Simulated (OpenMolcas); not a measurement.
# CH (SMILES [CH]) at 6 levels

We compute a comparison of 6 runs (ROHF/6-31G*, U-r2SCAN/6-31G*, UM06-2X/6-31G*, USVWN5/6-31G*, ROMP2/6-31G*, ROCCSD(T)/6-31G*) of CH. 

The results are computed with OpenMolcas 26.06.

### 1 Starting point

CH has 2 atoms, charge 0, and is taken as a doublet. SMILES: `[CH]`. The C1–H2 distance was set to 1.403 Å, away from the relaxed value.

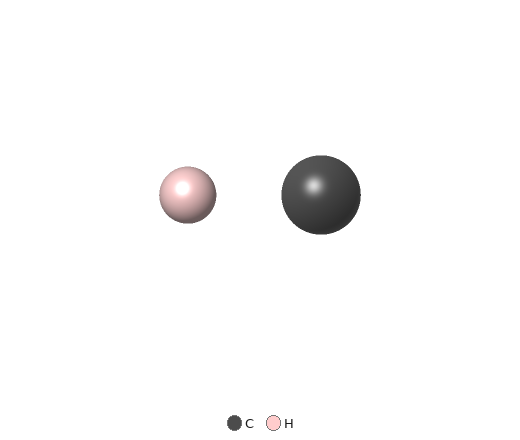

The structure, seen from a chosen angle (carbon dark grey, hydrogen pink).

### 2 The energy at ROHF/6-31G(d) (spherical functions) (run 1)

step1.inp reads:

```
&GATEWAY
  BASLIB
  $CurrDir
  COORD
  2
  bohr
  C      0.00000000     0.00000000    -0.53800503
  H      0.00000000     0.00000000     2.11346970
  BASIS
  6-31Gs
  GROUP
  NoSym

&SEWARD

&SCF
  UHF
  SPIN
  2
  PRORBITALS
  1 1

&RASSCF
  FILEORB
  $Project.UnaOrb
  SPIN
  2
  NACTEL
  1 0 0
  INACTIVE
  3
  RAS2
  1
  OUTORBITALS
  Canonical
  ORBLISTING
  Nothing
```

The basis set 6-31G* is read from a file made from the Basis Set Exchange's data (not shown).

The run is started by

```sh
$ export MOLCAS_MEM=1860
$ pymolcas step1.inp > step1.log
```

What it wrote:

```text
--- Start Module: gateway ---
[...]
--- Stop Module: gateway /rc=_RC_ALL_IS_WELL_ ---
[...]
      Basis functions           16
[...]
--- Start Module: scf ---
[...]
       Convergence after  11 Iterations
[...]
::    Total SCF energy                                -38.2345579658
[...]
      Total spin, S                                     0.5082464319
[...]
--- Stop Module: scf /rc=_RC_ALL_IS_WELL_ ---
--- Start Module: rasscf ---
[...]
      Number of active orbitals                  1
[...]
      Spin quantum number                      0.5
[...]
      Active orbitals                            1
[...]
      Number of CSFs                             1
[...]
      Number of root(s) required                 1
[...]
      Convergence after  7 iterations
[...]
      printout of CI-coefficients larger than  0.05 for root  1
      energy=     -38.230500
      conf/sym  1     Coeff  Weight
             1  u   1.00000 1.00000
      Natural orbitals and occupation numbers for root  1
      sym 1:   1.000000
      ************************************************************************************************************************
      *                                                    Final results                                                     *
[...]
::    RASSCF root number  1 Total energy:    -38.23049983
[...]
      Total electronic charge=    7.000000
      Total            charge=   -0.000000
[...]
      Dipole Moment (debye):
      Origin of the operator (angstrom)=    0.0000    0.0000   -0.1760
                   X= -4.2311E-13               Y= -1.0195E-12               Z=  8.9196E-01           Total=  8.9196E-01
      Quadrupole Moment (debye*angstrom):
[...]
--- Stop Module: rasscf /rc=_RC_ALL_IS_WELL_ ---
[...]
```

Run time: 2.3 s. Hardware: 1 thread of Arm Neoverse V1, shared host; peak memory 0.37 GiB.

### 3 The energy at U-r2SCAN/6-31G(d) (spherical functions) (run 2)

run.inp reads:

```
&GATEWAY
  BASLIB = $CurrDir
  COORD
  2
  bohr
  C      0.00000000     0.00000000    -0.53800503
  H      0.00000000     0.00000000     2.11346970
  BASIS = 6-31Gs
  GROUP = NoSym

&SEWARD
  GRIDINPUT
  Grid=UltraFine
  End of Grid

&SCF
  UHF
  SPIN = 2
  KSDFT = 2
  1.0 MGGA_X_R2SCAN
  1.0 MGGA_C_R2SCAN
  THRESHOLDS = 1e-10 1e-07 1e-07 1e-05
  PRORBITALS = 1 1
```

The basis set 6-31G* is read from a file made from the Basis Set Exchange's data (not shown).

The run is started by

```sh
$ export MOLCAS_MEM=1860
$ pymolcas run.inp > run.log
```

What it wrote:

```text
--- Start Module: gateway ---
[...]
--- Stop Module: gateway /rc=_RC_ALL_IS_WELL_ ---
--- Start Module: seward ---
[...]
      Basis functions           16
--- Stop Module: seward /rc=_RC_ALL_IS_WELL_ ---
--- Start Module: scf ---
[...]
       Convergence after  31 Iterations
[...]
::    Total KS-DFT energy                             -38.4216276836
[...]
      Total spin, S                                     0.5029225119
[...]
      Total electronic charge=    7.000000
      Total            charge=   -0.000000
[...]
      Dipole Moment (debye):
      Origin of the operator (angstrom)=    0.0000    0.0000   -0.1760
                   X=  1.2600E-08               Y=  1.8042E-08               Z=  7.9700E-01           Total=  7.9700E-01
      Quadrupole Moment (debye*angstrom):
[...]
--- Stop Module: scf /rc=_RC_ALL_IS_WELL_ ---
[...]
```

It took 9.6 s on 1 thread of Arm Neoverse V1, shared host; peak memory 0.37 GiB.

Runs 3 to 4 aren't shown in full; the table further down has their settings and results.

### 4 A single-point energy at ROMP2/6-31G(d) (spherical functions) (run 5)

run.inp reads:

```
&GATEWAY
 BASLIB = $CurrDir
 COORD
 2
 bohr
 C      0.00000000     0.00000000    -0.53800503
 H      0.00000000     0.00000000     2.11346970
 BASIS = 6-31Gs
 GROUP = NoSym

&SEWARD

&SCF
 UHF
 SPIN = 2
 THRESHOLDS = 1e-10 1e-07 1e-07 1e-05
 PRORBITALS = 1 1

&RASSCF
 FILEORB = $Project.UnaOrb
 SPIN = 2
 NACTEL = 1 0 0
 INACTIVE = 3
 RAS2 = 1
 OUTORBITALS = Canonical
 ORBLISTING = Nothing

&CASPT2
 IPEA = 0.0
 FROZEN = 1
```

The basis set 6-31G* is read from a file made from the Basis Set Exchange's data (not shown).

The run is started by

```sh
$ export MOLCAS_MEM=1860
$ pymolcas run.inp > run.log
```

What it wrote:

```text
--- Start Module: gateway ---
[...]
--- Stop Module: gateway /rc=_RC_ALL_IS_WELL_ ---
[...]
      Basis functions           16
[...]
       Convergence after  13 Iterations
[...]
::    Total SCF energy                                -38.2345579658
[...]
      Total spin, S                                     0.5082464326
[...]
--- Start Module: rasscf ---
[...]
      Number of active orbitals                  1
[...]
      Spin quantum number                      0.5
[...]
      Active orbitals                            1
[...]
      Number of CSFs                             1
[...]
      Number of root(s) required                 1
[...]
      Convergence after  7 iterations
[...]
      printout of CI-coefficients larger than  0.05 for root  1
      energy=     -38.230500
      conf/sym  1     Coeff  Weight
             1  u   1.00000 1.00000
      Natural orbitals and occupation numbers for root  1
      sym 1:   1.000000
      ************************************************************************************************************************
      *                                                    Final results                                                     *
[...]
::    RASSCF root number  1 Total energy:    -38.23049983
[...]
      Total electronic charge=    7.000000
      Total            charge=   -0.000000
[...]
      Dipole Moment (debye):
      Origin of the operator (angstrom)=    0.0000    0.0000   -0.1760
                   X= -6.4232E-14               Y= -5.2880E-13               Z=  8.9196E-01           Total=  8.9196E-01
      Quadrupole Moment (debye*angstrom):
[...]
--- Stop Module: rasscf /rc=_RC_ALL_IS_WELL_ ---
--- Start Module: caspt2 ---
[...]
 ###    WARNING: User changed nr of frozen orbitals.                         ###
 ###############################################################################
[...]
      E2 (Variational):          -0.0832188156
      Total energy:             -38.3137186454
[...]
      Reference weight:           0.96465
[...]
::    CASPT2 Root  1     Total energy:    -38.31371865
[...]
--- Stop Module: caspt2 /rc=_RC_ALL_IS_WELL_ ---
[...]
```

Run time: 2.4 s. Hardware: 1 thread of Arm Neoverse V1, shared host; peak memory 0.37 GiB.

### 5 A single-point energy at ROCCSD(T)/6-31G(d) (spherical functions) (run 6)

run.input reads:

```
&GATEWAY
 BasLib=$CurrDir
 Coord
 2
 bohr
 C      0.00000000     0.00000000    -0.53800503
 H      0.00000000     0.00000000     2.11346970
 Basis=6-31Gs
 Group=NoSym

&SEWARD

&SCF
 UHF
 Spin=2
 Thresholds=1e-10 1e-07 1e-07 1e-05
 PrOrbitals=1 1

&RASSCF
 FileOrb=$Project.UnaOrb
 Spin=2
 Nactel=1 0 0
 Inactive=3
 Ras2=1
 OutOrbitals=Canonical
 OrbListing=Nothing

&MOTRA
 JobIph
 Frozen=1

&CCSDT
 CCT
 Triples=3
 Iterations=80
 Accuracy=1e-08
 Extrapolation=5 4
```

The basis set 6-31G* is read from a file made from the Basis Set Exchange's data (not shown).

The run is started by

```sh
$ export MOLCAS_MEM=1860
$ pymolcas run.input > run.log
```

What it wrote:

```text
--- Start Module: gateway ---
[...]
--- Stop Module: gateway /rc=_RC_ALL_IS_WELL_ ---
[...]
      Basis functions           16
[...]
       Convergence after  13 Iterations
[...]
::    Total SCF energy                                -38.2345579658
[...]
      Total spin, S                                     0.5082464326
[...]
      Number of active orbitals                  1
[...]
      Spin quantum number                      0.5
[...]
      Active orbitals                            1
[...]
      Number of CSFs                             1
[...]
      Number of root(s) required                 1
[...]
      Convergence after  7 iterations
[...]
      printout of CI-coefficients larger than  0.05 for root  1
      energy=     -38.230500
      conf/sym  1     Coeff  Weight
             1  u   1.00000 1.00000
      Natural orbitals and occupation numbers for root  1
      sym 1:   1.000000
      ************************************************************************************************************************
      *                                                    Final results                                                     *
[...]
::    RASSCF root number  1 Total energy:    -38.23049983
[...]
      Total electronic charge=    7.000000
      Total            charge=   -0.000000
[...]
      Dipole Moment (debye):
      Origin of the operator (angstrom)=    0.0000    0.0000   -0.1760
                   X= -6.4232E-14               Y= -5.2880E-13               Z=  8.9196E-01           Total=  8.9196E-01
      Quadrupole Moment (debye*angstrom):
[...]
--- Start Module: motra ---
[...]
      *** WARNING: Default frozen orbitals is overwritten by user input.
      *** Default values:   1
[...]
--- Stop Module: motra /rc=_RC_ALL_IS_WELL_ ---
--- Start Module: ccsdt ---
[...]
      Convergence after                    16  Iterations
      Total energy (diff) :     -38.33875828      -0.00000000
[...]
 METHOD                       : CCSD+T(CCSD)+<T3(1)WT1>+<T3(1)UT2> = CCSD(T)
[...]
       CCSD     =       -38.3387582762597
[...]
--- Stop Module: ccsdt /rc=_RC_ALL_IS_WELL_ ---
[...]
```

Wall time 2.5 s (1 thread of Arm Neoverse V1, shared host); peak memory 0.37 GiB.

### 6 The series

```tsv
run	level	integration grid	SCF convergence threshold	frozen core orbitals	energy (Eh)	dipole moment (D)	wall time
1	ROHF/6-31G* (spherical functions)	–	–	–	-38.230500	0.89	2.3 s
2	U-r2SCAN/6-31G* (spherical functions)	UltraFine	1e-10	–	-38.421628	0.80	9.6 s
3	UM06-2X/6-31G* (spherical functions)	UltraFine	1e-10	–	-38.428919	0.81	12 s
4	USVWN5/6-31G* (spherical functions)	UltraFine	1e-10	–	-38.052415	0.85	3 s
5	ROMP2/6-31G* (spherical functions)	–	1e-10	1	-38.313719	–	2.4 s
6	ROCCSD(T)/6-31G* (spherical functions)	–	1e-10	1	-38.340955	–	2.5 s
```

### 7 Outcome

| quantity | value |
| --- | --- |
| run 6: total energy | -38.34095 Eh |
| run 6: (T) correction | -2.20 mEh |

What this shows: Among the runs that give it from their own density at one geometry, the dipole moment runs from 0.80 D (U-r2SCAN/6-31G*) to 0.89 D (ROHF/6-31G*). Totals of different functionals can't be ranked against each other. All runs together took 31 s, the longest 12 s.
